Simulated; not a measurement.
## Stack of Ti2CCl2 MXene under Ti2CO2 MXene, unshifted in a perpendicular field

Wanted: the out-of-plane response of the stack of Ti2CCl2 MXene under Ti2CO2 MXene, unshifted. A positive field points along +c.

Calculated with an electronic-structure code; plane-wave DFT, PBE-D3(BJ), built-in PAW.

**1. Starting point**

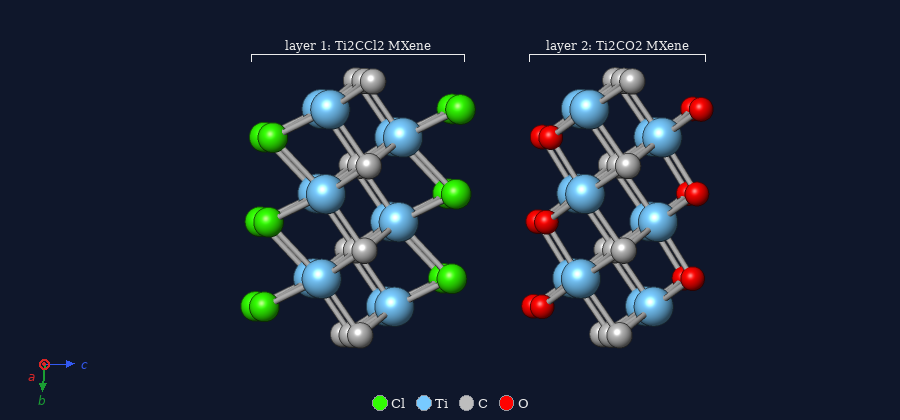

The cell as given, from the side, with the c axis across the page (chlorine green, titanium blue, carbon light grey, oxygen red). 2×3×1 cells are drawn. Some periodic images of atoms are drawn too.

The cell holds 10 atoms: 2 Cl, 4 Ti, 2 C and 2 O. Its edges and angles: a = 3.100 Å, b = 3.100 Å, c = 57.965 Å, α = 90.0°, β = 90.0°, γ = 120.0°. Regions: layer 1: Ti2CCl2 MXene, 5 atoms (2 Cl, 2 Ti and 1 C); layer 2: Ti2CO2 MXene, 5 atoms (2 O, 2 Ti and 1 C). Vacuum lies along c.

**2. Relaxation**

The starting cell is a guess, so the in-plane lattice and the atoms are relaxed first, with the slab cut off from its images along the normal.

input.yaml reads:

```yaml
crystal:
  lattice:
    - [3.10024, 0.0, 0.0]
    - [-1.55012, 2.6848865978, 0.0]
    - [0.0, 0.0, 57.9646722284]
  atoms:
    - { symbol: Cl, position: [0.3333333333, 0.6666666667, 0.3838544952] }
    - { symbol: Ti, position: [0.6666666667, 0.3333333333, 0.41296764], spin: 1.0 }
    - { symbol: C, position: [0.0, 0.0, 0.4340713927] }
    - { symbol: Ti, position: [0.3333333333, 0.6666666667, 0.4551751454], spin: 1.0 }
    - { symbol: Cl, position: [0.6666666667, 0.3333333333, 0.4842882902] }
    - { symbol: O, position: [0.3333333333, 0.6666666667, 0.5360439525] }
    - { symbol: Ti, position: [0.6666666667, 0.3333333333, 0.5549909759], spin: 1.0 }
    - { symbol: C, position: [0.0, 0.0, 0.5760947286] }
    - { symbol: Ti, position: [0.3333333333, 0.6666666667, 0.5971984813], spin: 1.0 }
    - { symbol: O, position: [0.6666666667, 0.3333333333, 0.6161455048] }
  periodic: [true, true, false]
magnetization:
  spin_polarized: true
kpoints:
  mp_grid: { grid: [12, 12, 1] }
hamiltonian:
  xc: pbe
  dispersion: d3bj
scf:
  occupations: { method: fermi_dirac, width: 0.05 }
  convergence: { dr2_threshold: 1.0e-09 }
relax:
  f_tol: 0.004
  max_steps: 90
  cell: {}
output:
  write_potential: true
  write_density: true
  volumetric_format: npy
```

Launch:

```sh
dft run input.yaml --threads 4 --pin off --max-ram 12288MiB --backend cpu --events-out ev --progress --plain --runs-dir out
```

Numbers of over 12 decimals in the logs are rounded to 6 here.

What it wrote:

```text
Warning: relax.cell: scf.convergence.dr2_threshold = 1e-9 eV is looser than the 1.81623071415e-10 eV advised for a relaxation that steers and ends on the stress (1e-10 eV for each atom of the cell: 10, times the square of relax.cell.stress_2d_tol = 0.05 N/m over 23.5 Å (the atoms' height at the walk's start and 5 Å past either face), 2.131e-2 GPa, over a crystal's default 0.05). What an SCF threshold leaves in a stress goes as its square root, and in the free energy as the threshold itself, and one threshold admits the most on a small cell: [figures from the program's tests cut] Set scf.convergence.dr2_threshold to 1.81623071415e-10 eV or tighter. [rest of the remark cut]
Engine: dft, x86_64-unknown-linux-gnu
Pseudopotentials: kind: paw
Pseudopotential: Cl, paw, valence charge 7, recommended cutoff 420 eV (normal), Cl.paw
Pseudopotential: Ti, paw, valence charge 12, recommended cutoff 420 eV (normal), Ti.paw
Pseudopotential: C, paw, valence charge 4, recommended cutoff 420 eV (normal), C.paw
Pseudopotential: O, paw, valence charge 6, recommended cutoff 420 eV (normal), O.paw
Functional definition: PBE
  parameter kappa = 0.804
  parameter beta = 0.066725
  exchange = pbe_x(kappa = kappa, mu = beta*pi^2/3)
  correlation = pbe_c(beta = beta)
Crystal: 10 atoms, lattice volume = 482.486 Å³
Basis set: ecut = 420 eV, 9373 PW (Γ), exchange–correlation on 48×48×800 points (8 copies of the dense FFT grid, shifted against one another)
Bands: 53, of which v1, the nominal top of the filled ones, is band 41 counted from 1 (40 counted from 0)
Symmetry: 6 space group operations
Space group: P3m1 (ITA 156), of the structure as read, at distance tolerance 7.8e-5 Å
Magnetic group: BNS 156.49 (UNI 1279), of the structure as read, at distance tolerance 7.8e-5 Å
k-points: 19 of 144 (time reversal used)
Non-local potential: Cl, projectors of the file, l = 0: 2, l = 1: 2, l = 2: 2
Non-local potential: Ti, projectors of the file, l = 0: 3, l = 1: 2, l = 2: 3, l = 3: 1
Non-local potential: C, projectors of the file, l = 0: 2, l = 1: 2, l = 2: 1
Non-local potential: O, projectors of the file, l = 0: 2, l = 1: 2, l = 2: 1
PAW form: soft (Blöchl's): semilocal exchange-correlation on the pseudo side does not see the compensation charge
PAW one-centre angular grid: Cl, 110 points (default); XC on 64 Gauss nodes
PAW one-centre angular grid: Ti, 590 points (default); XC on 64 Gauss nodes
PAW one-centre angular grid: C, 110 points (default); XC on 64 Gauss nodes
PAW one-centre angular grid: O, 110 points (default); XC on 64 Gauss nodes
Starting moments: Σ|m| = 4 μB on 4 of 10 sites
Initial wavefunctions: pseudopotential atomic-orbital guess
Functional: x = pbe(κ = 0.804, μ = 0.219515), c = pbe(β = 0.066725)
SCF iter   1: F=—  HF=-13820.297548 eV  |F-HF|=—  |Δ(HF+E_count)|=         —  Δρ=4.89e-2 (↑4.89e-2 ↓3.72e-2)  dr2=9.15e1  dr2_m=9.38e-1  M=1.233 μB ∫|m|=1.758 μB  β_m=0.30  ethr=3.10e-3  ⟨swp⟩=11.2  Hψ=11718  notcnv=0  defer=1
Mixer restart at iter 1: flushing history
preconditioner: auto → LDOS  [metal: Δε(μ)=0.016 eV  Ē_g=9.461 eV  σ=0.050 eV  W_gap=0.08  n_scr=36 (ndim 8)  ℏωp=12.0 eV  f_vac=0.710  D(μ)=2.16/eV (n_scr^D=16)]
spin=Collinear: LDOS preconditioning applied to the charge; magnetization (m = ρ↑ − ρ↓) channel mixes plain (no charge-response kernel on spin).
SCF iter   2: F=—  HF=-13809.199010 eV  |F-HF|=—  |Δ(HF+E_count)|=    1.11e1  Δρ=2.12e-2 (↑2.12e-2 ↓1.42e-2)  dr2=2.46e1  dr2_m=4.71e-1  M=1.106 μB ∫|m|=1.564 μB  β_m=0.35  ethr=3.10e-3  ⟨swp⟩=5.7  Hψ=6514  notcnv=0  defer=123
SCF iter   3: F=—  HF=-13807.997343 eV  |F-HF|=—  |Δ(HF+E_count)|=    1.20e0  Δρ=1.04e-2 (↑1.04e-2 ↓8.30e-3)  dr2=2.41e0  dr2_m=2.29e-1  M=0.716 μB ∫|m|=1.235 μB  β_m=0.46  ethr=3.10e-3  ⟨swp⟩=3.3  Hψ=3937  notcnv=0  defer=92
SCF iter   4: F=—  HF=-13808.335428 eV  |F-HF|=—  |Δ(HF+E_count)|=   3.38e-1  Δρ=5.32e-3 (↑5.32e-3 ↓3.39e-3)  dr2=1.00e-1  dr2_m=6.61e-2  M=0.399 μB ∫|m|=0.838 μB  β_m=0.58  ethr=2.93e-3  ⟨swp⟩=3.1  Hψ=3081  notcnv=0  defer=99
SCF iter   5: F=—  HF=-13808.484419 eV  |F-HF|=—  |Δ(HF+E_count)|=         —  Δρ=4.05e-3 (↑3.13e-3 ↓4.05e-3)  dr2=1.64e-1  dr2_m=4.36e-2  M=0.099 μB ∫|m|=0.330 μB  β_m=0.58  ethr=1.22e-4  ⟨swp⟩=3.4  Hψ=4967  notcnv=0  defer=99
SCF iter   6: F=—  HF=-13808.473901 eV  |F-HF|=—  |Δ(HF+E_count)|=   1.05e-2  Δρ=1.55e-3 (↑9.37e-4 ↓1.55e-3)  dr2=1.56e-2  dr2_m=4.77e-3  M=0.040 μB ∫|m|=0.160 μB  β_m=0.63  ethr=1.22e-4  ⟨swp⟩=3.3  Hψ=3929  notcnv=0  defer=81
SCF iter   7: F=—  HF=-13808.474527 eV  |F-HF|=—  |Δ(HF+E_count)|=   6.26e-4  Δρ=8.34e-4 (↑8.34e-4 ↓8.18e-4)  dr2=1.45e-2  dr2_m=1.58e-3  M=0.023 μB ∫|m|=0.092 μB  β_m=0.57  ethr=1.90e-5  ⟨swp⟩=3.1  Hψ=4250  notcnv=0  defer=74
SCF iter   8: F=—  HF=-13808.473405 eV  |F-HF|=—  |Δ(HF+E_count)|=   1.12e-3  Δρ=2.71e-4 (↑2.71e-4 ↓2.64e-4)  dr2=1.07e-3  dr2_m=2.19e-4  M=0.008 μB ∫|m|=0.041 μB  β_m=0.61  ethr=1.77e-5  ⟨swp⟩=2.7  Hψ=3165  notcnv=0  defer=72
SCF iter   9: F=—  HF=-13808.473657 eV  |F-HF|=—  |Δ(HF+E_count)|=   2.53e-4  Δρ=8.69e-5 (↑7.54e-5 ↓8.69e-5)  dr2=8.00e-5  dr2_m=2.42e-5  M=0.002 μB ∫|m|=0.012 μB  β_m=0.66  ethr=1.31e-6  ⟨swp⟩=3.2  Hψ=4045  notcnv=0  defer=70
SCF iter  10: F=—  HF=-13808.473698 eV  |F-HF|=—  |Δ(HF+E_count)|=   4.04e-5  Δρ=3.26e-5 (↑3.26e-5 ↓3.01e-5)  dr2=2.12e-5  dr2_m=2.46e-6  M=0.000 μB ∫|m|=0.003 μB  β_m=0.68  ethr=9.75e-8  ⟨swp⟩=3.0  Hψ=3954  notcnv=0  defer=70
SCF iter  11: F=—  HF=-13808.473701 eV  |F-HF|=—  |Δ(HF+E_count)|=   3.36e-6  Δρ=1.38e-5 (↑1.25e-5 ↓1.38e-5)  dr2=3.20e-6  dr2_m=2.38e-7  M=0.000 μB ∫|m|=0.001 μB  β_m=0.63  ethr=2.59e-8  ⟨swp⟩=2.9  Hψ=3590  notcnv=0  defer=70
SCF iter  12: F=—  HF=-13808.473701 eV  |F-HF|=—  |Δ(HF+E_count)|=   2.53e-7  Δρ=3.98e-6 (↑3.76e-6 ↓3.98e-6)  dr2=5.39e-7  dr2_m=3.68e-8  M=0.000 μB ∫|m|=0.000 μB  β_m=0.65  ethr=3.90e-9  ⟨swp⟩=3.1  Hψ=3730  notcnv=0  defer=70
SCF iter  13: F=—  HF=-13808.473702 eV  |F-HF|=—  |Δ(HF+E_count)|=   5.18e-7  Δρ=1.68e-6 (↑1.55e-6 ↓1.68e-6)  dr2=2.13e-8  dr2_m=7.73e-9  M=0.000 μB ∫|m|=0.000 μB  β_m=0.65  ethr=6.57e-10  ⟨swp⟩=3.0  Hψ=3637  notcnv=0  defer=70
SCF iter  14: F=—  HF=-13808.473702 eV  |F-HF|=—  |Δ(HF+E_count)|=   7.26e-8  Δρ=5.67e-7 (↑5.67e-7 ↓4.50e-7)  dr2=1.76e-9  dr2_m=8.05e-10  M=-0.000 μB ∫|m|=0.000 μB  β_m=0.71  ethr=2.60e-11  ⟨swp⟩=3.4  Hψ=4628  notcnv=0  defer=70
SCF iter  15: F=—  HF=-13808.473702 eV  |F-HF|=—  |Δ(HF+E_count)|=   9.06e-9  Δρ=2.35e-7 (↑2.02e-7 ↓2.35e-7)  dr2=7.98e-10  dr2_m=1.57e-10  M=-0.000 μB ∫|m|=0.000 μB  β_m=0.76  ethr=1.22e-12  ⟨swp⟩=8.6  Hψ=15362  notcnv=0
[...]
Initial wavefunctions: pseudopotential atomic-orbital guess (no wavefunctions were taken with the density)
iter 1 solved again at ethr=6.30e-7 eV; its pass at ethr=3.10e-3 eV (dr2=5.17e-4 eV) is discarded
SCF iter   1: F=—  HF=-13809.308542 eV  |F-HF|=—  |Δ(HF+E_count)|=         —  Δρ=7.52e-6 (↑7.52e-6 ↓7.51e-6)  dr2=1.64e-7  dr2_m=1.02e-11  M=0.000 μB ∫|m|=0.000 μB  β_m=0.65  ethr=6.30e-7  ⟨swp⟩=5.9  Hψ=20064  notcnv=0
eigensolver tolerance schedule: the retry pair's looser diagonalisation over-reported the residual by 3157.34 of it (diagonalisation noise at 1.79 of the residual, at the tolerance the schedule requests for it); recorded, not acted on — ethr = c·dr2/N_el stays at c = 1.0e-1
preconditioner: auto → LDOS  [metal: Δε(μ)=0.044 eV  Ē_g=8.563 eV  σ=0.050 eV  W_gap=0.22  n_scr=32 (ndim 8)  ℏωp=12.0 eV  f_vac=0.727  D(μ)=3.04/eV (n_scr^D=18)]
spin=Collinear: LDOS preconditioning applied to the charge; magnetization (m = ρ↑ − ρ↓) channel mixes plain (no charge-response kernel on spin).
SCF iter   2: F=—  HF=-13809.308482 eV  |F-HF|=—  |Δ(HF+E_count)|=   6.09e-5  Δρ=2.75e-6 (↑2.75e-6 ↓2.75e-6)  dr2=8.98e-8  dr2_m=3.12e-12  M=0.000 μB ∫|m|=0.000 μB  β_m=0.53  ethr=2.00e-10  ⟨swp⟩=5.9  Hψ=7498  notcnv=0
SCF iter   3: F=—  HF=-13809.308482 eV  |F-HF|=—  |Δ(HF+E_count)|=   2.47e-8  Δρ=1.53e-6 (↑1.53e-6 ↓1.53e-6)  dr2=5.57e-8  dr2_m=1.35e-12  M=0.000 μB ∫|m|=0.000 μB  β_m=0.49  ethr=1.09e-10  ⟨swp⟩=3.1  Hψ=3604  notcnv=0
SCF iter   4: F=—  HF=-13809.308482 eV  |F-HF|=—  |Δ(HF+E_count)|=   2.09e-8  Δρ=4.89e-7 (↑4.83e-7 ↓4.89e-7)  dr2=2.79e-9  dr2_m=5.16e-13  M=0.000 μB ∫|m|=0.000 μB  β_m=0.49  ethr=6.80e-11  ⟨swp⟩=2.4  Hψ=2956  notcnv=0
SCF iter   5: F=-13809.308482 eV  HF=-13809.308482 eV  |F-HF|=2.21e-9  |Δ(HF+E_count)|=   1.70e-9  Δρ=1.99e-7 (↑1.95e-7 ↓1.99e-7)  dr2=9.51e-10  dr2_m=1.98e-13  M=0.000 μB ∫|m|=0.000 μB  ethr=1.22e-12  ⟨swp⟩=12.5  Hψ=16613  notcnv=0
the starting moments were not kept: the SCF closed with an absolute magnetisation of 9.4e-7 μB, where they sum to 4 μB in size (4 sites). That is at most 0.1 of that sum. Measured as dr2_m measures the in/out step, that magnetisation stands 1.0e-13 eV from none, at or under the dr2_threshold of 1.0e-9 eV: it is no larger than a step whose dr2_m would equal this threshold.
SCF 7 converged in 5 iterations: F = -13809.308482 eV  dr2 = 9.51e-10
relax step   7: F+E_penalty+E_count = -13809.30848155 eV  Δ(F+E_penalty+E_count) = +1.160e-3 eV  max|allowed force component| = 3.718e-3 eV/Å  Δτ_max = 0.0000 Å  P = -0.043 N/m  Ω = 479.756 Å³  fix = [c, alpha, beta]  reactions: c -0.000 N/m  stress off target by 4.32e-2 N/m on what of the cell is left free  SCF on the basis re-selected at this cell (its energy is not comparable with the rows above)  (5 SCF iters)
basis re-selected at this cell: Δ(F+E_penalty+E_count) = +1.160e-3 eV, ΔP = -0.041 N/m vs the last step (what re-selecting the basis moved, of the pressure what is left beyond the Pulay correction that the steps carried, after the strain that the cell walked since its last selection, with what the two solves' SCF thresholds leave and, on support functions, any second-order correction that the steps lacked; it is no m [...]
WARN: The output density's exchange-correlation potential varies sharply where the density is thin. Do not read a vacuum level from v_tot or v_xc, or from such a field of the output density. On a cell that repeats whose density bears no net charge and no dipole along the vacuum's axis use v_es (v_loc + v_h of the components); under efield.dipole_correction with no amplitude use v_es + v_field, which holds any externa [...]
SCF converged after 5 iterations
Magnetization: 0.0000 μB (41.0000 up, 41.0000 down)
Absolute magnetization: 0.0000 μB (∫|ρ↑−ρ↓|, with the PAW one-centre terms)
Spin contamination: 0.0000 ħ² per cell (⟨S²⟩ above its minimum at these occupations)
Per-site moments (μB) at R_I (Å): [(-1.820209222494866e-8, 1.018792), (1.7817245548766397e-7, 0.868130), (-6.285164972632008e-8, 0.868130), (1.0953209852263201e-7, 0.869500), (1.4030624922179938e-8, 1.013198), (1.364101347540007e-7, 0.822282), (-9.114343363932704e-8, 0.822282), (4.072612943422208e-8, 0.906798), (-1.6620411859274227e-9, 0.820258), (-1.422041666309597e-8, 0.820258)]
Free energy (F): -13809.308482 eV
Harris-Foulkes:  -13809.308482 eV  (|F-HF|=2.21e-9)
Internal energy: -13809.284070 eV  (E = F + TS)
E sigma→0 (E₀):  -13809.296276 eV
Entropy (-TS):   -0.024411 eV (-2.441 meV/atom)
Fermi energy:    -4.865414 eV
--- Per-component energies (eV) ---
  E_band       = -2021.538152
  E_kinetic    = 1948.494666
  E_local      = -709453.280766  (includes V_loc(G=0)·N_el)
  E_nonlocal   = 227.886282
  E_hartree    = 353528.984295
  E_xc         = -855.554796
  E_vxc        = -1049.833170  (∫ρ·V_xc dr)
  E_paw        = -6017.544517  (= ΣΔE_a)
  E_vpaw       = -752.778749  (= ΣTr[D̂ρ^β])
  E_aug_tail   = 0.005677  (compensation charges beyond the density's cutoff)
  E_ewald      = 346814.797513
  E_disp       = -3.072424  (pairwise vdW)
  E_smearing   = -0.024411  (= −TS)
  E_closure    = 0.000000  (closes the sum)
  Σ components = -13809.308482   (vs F -13809.308482, Δ=0.00e0)
--- Forces (eV/Å), atoms counted from 1 ---
  atom   1  Cl     0.00000000     0.00000000    -0.00008316
  atom   2  Ti     0.00000000    -0.00000000    -0.00371845
  atom   3  C      0.00000000     0.00000000     0.00067605
  atom   4  Ti     0.00000000     0.00000000     0.00306649
  atom   5  Cl    -0.00000000    -0.00000000     0.00236224
  atom   6  O      0.00000000     0.00000000    -0.00291332
  atom   7  Ti     0.00000000     0.00000000     0.00034450
  atom   8  C     -0.00000000    -0.00000000     0.00173568
  atom   9  Ti    -0.00000000    -0.00000000    -0.00157477
  atom  10  O      0.00000000    -0.00000000     0.00010419
  max |Σ_I F_I| component: 5.42e-7 eV/Å
--- 2D stress c σ (N/m, compression-positive) ---
       -0.043239       0.000000      -0.000000
        0.000000      -0.043239      -0.000000
       -0.000000      -0.000000      -0.000000
  P = ½ c Tr σ = -0.0432 N/m
--- Band table (eV; the first three rows and the last of 38) ---
  k-point 0 ↑: bands = [... 37 lower, -6.1554, -5.3084, -5.3084, -4.9007, -4.9007, -4.7899, -4.6662, -4.6662, ... 8 higher]
  k-point 1 ↑: bands = [... 37 lower, -6.0972, -5.9756, -5.7592, -5.0307, -4.7464, -4.6574, -4.4355, -4.2128, ... 8 higher]
  k-point 2 ↑: bands = [... 37 lower, -7.0913, -6.3142, -6.0623, -5.4599, -4.5380, -4.3933, -4.3854, -3.9187, ... 8 higher]
  k-point 18 ↓: bands = [... 37 lower, -8.0258, -7.8840, -7.8174, -4.4181, -4.1581, -3.9149, -3.8492, -3.7754, ... 8 higher]
  the weakly bound empty levels are not read free of the cell's end (no_gap_told)
--- Relaxed structure (6 steps of the walk, 6 accepted, 1 SCFs on fresh bases) ---
  F+E_penalty+E_count = -13809.30848155 eV   max|allowed force component| = 3.718e-3 eV/Å   (the final SCF, on the basis selected at the relaxed cell)
  cell:  # Å, volume = 479.7560 Å³
    - [3.091457, 0.0, 0]
    - [-1.545728, 2.677280, 0]
    - [0, 0, 57.9646722284]
  atoms:
    - { symbol: Cl, position: [0.333333, 0.666667, 0.389328] }
    - { symbol: Ti, position: [0.666667, 0.333333, 0.418779] }
    - { symbol: C, position: [8.188873161399105e-18, 0, 0.438016] }
    - { symbol: Ti, position: [0.333333, 0.666667, 0.457362] }
    - { symbol: Cl, position: [0.666667, 0.333333, 0.486473] }
    - { symbol: O, position: [0.333333, 0.666667, 0.534684] }
    - { symbol: Ti, position: [0.666667, 0.333333, 0.549999] }
    - { symbol: C, position: [-8.214137096168713e-18, 0, 0.572138] }
    - { symbol: Ti, position: [0.333333, 0.666667, 0.594464] }
    - { symbol: O, position: [0.666667, 0.333333, 0.609588] }
```

It took 3 min on 4 threads of Intel Xeon Platinum 8375C at 2.90GHz (Ice Lake), shared host; peak memory 1.5 GiB; 12 min of CPU time.

The steps of the relaxation:

| step | energy less that of the first step (eV) | largest force component (eV/Å) | volume (Å³) |
| --- | --- | --- | --- |
| 1 | 0.0000 | 3.5178 | 482.49 |
| 2 | -0.7468 | 0.7723 | 487.01 |
| 3 | -0.8202 | 0.4165 | 474.93 |
| 4 | -0.8347 | 0.0657 | 479.78 |
| 5 | -0.8359 | 0.0195 | 479.83 |
| 6 | -0.8359 | 0.0037 | 479.76 |
| 7* | -0.8348 | 0.0037 | 479.76 |

Relaxation steps marked * repeat the geometry before them on a plane-wave basis chosen anew for their cell, so energy and pressure can jump there.

The run keeps the 6 symmetry operations that it works with, so distortions that break them were not tested.

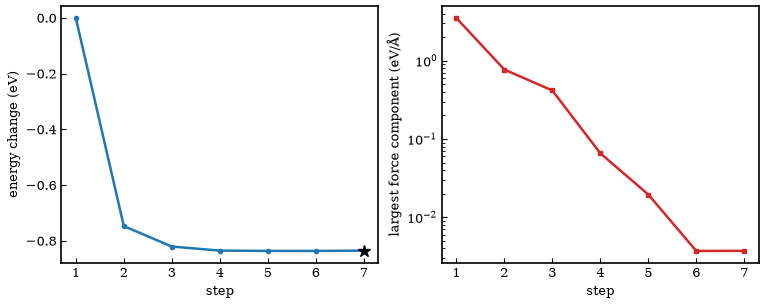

Energy and largest force along the relaxation. Stars mark steps on a basis chosen anew.

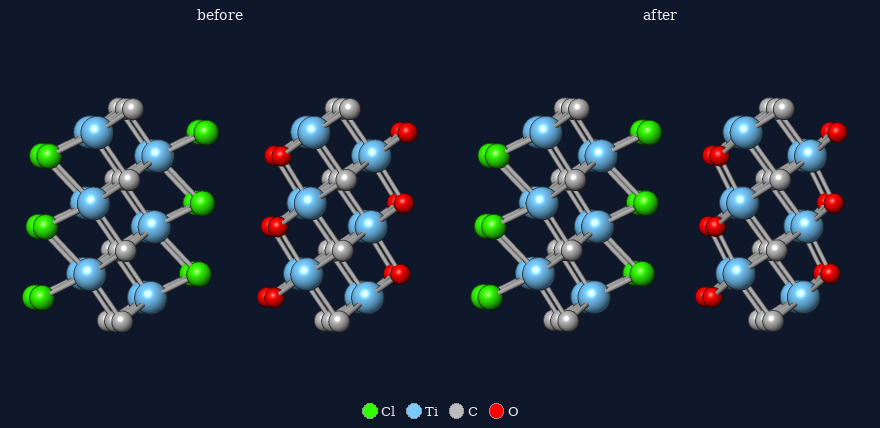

The structure before and after the relaxation, drawn at the same scale.

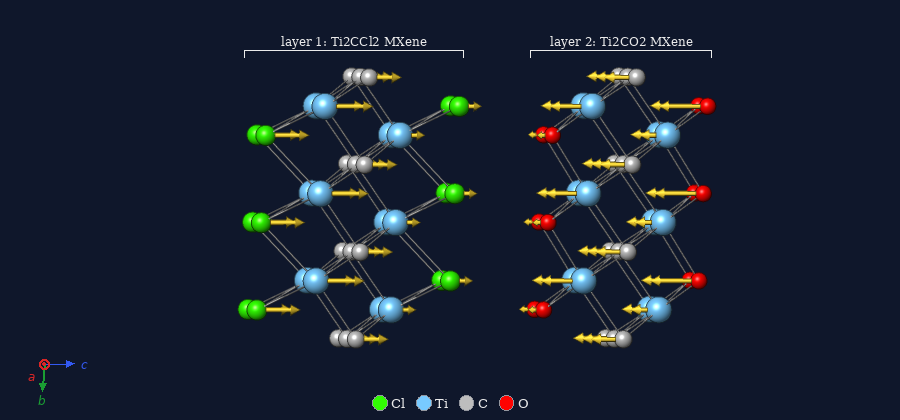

Displacements in the relaxation, exaggerated, measured against the changing cell; the longest in the cell stands for 0.38 Å. 2×3×1 cells are drawn. Some periodic images of atoms are drawn too.

```
cell as run  before  after  change
      a (Å)   3.100  3.091  -0.3 %
      b (Å)   3.100  3.091  -0.3 %
```

The atoms that moved most (Å, along periodic axes as changes of fractional coordinates times the final cell, across vacuum about the mean position):

```
atom     dx     dy      dz  length
 O10  0.000  0.000  -0.380   0.380
 Ti2  0.000  0.000   0.337   0.337
 Cl1  0.000  0.000   0.317   0.317
 Ti7  0.000  0.000  -0.289   0.289
  C8  0.000  0.000  -0.229   0.229
  C3  0.000  0.000   0.229   0.229
 Ti9  0.000  0.000  -0.158   0.158
 Ti4  0.000  0.000   0.127   0.127
```

This step gave:

- energy at zero smearing: -13809.2963 eV

The lattice constant a goes from 3.100 to 3.091 Å.

(Continued in part 2 of 4.)

[Logs are printed without paths, hosts, clocks, repeated set-up lines and the standing remarks that a program may print on its own settings, such as how far it seeks lower states.]

[Hosts, paths, dates, database ids (printed as entryN), source tags and the programs' standing remarks are cut or masked in the printed files.]

[Maps of the electrostatic potential energy from the program leave out the sawtooth potential of an applied field or a dipole correction, so their vacuum need not be flat; planar profiles and work functions include it.]
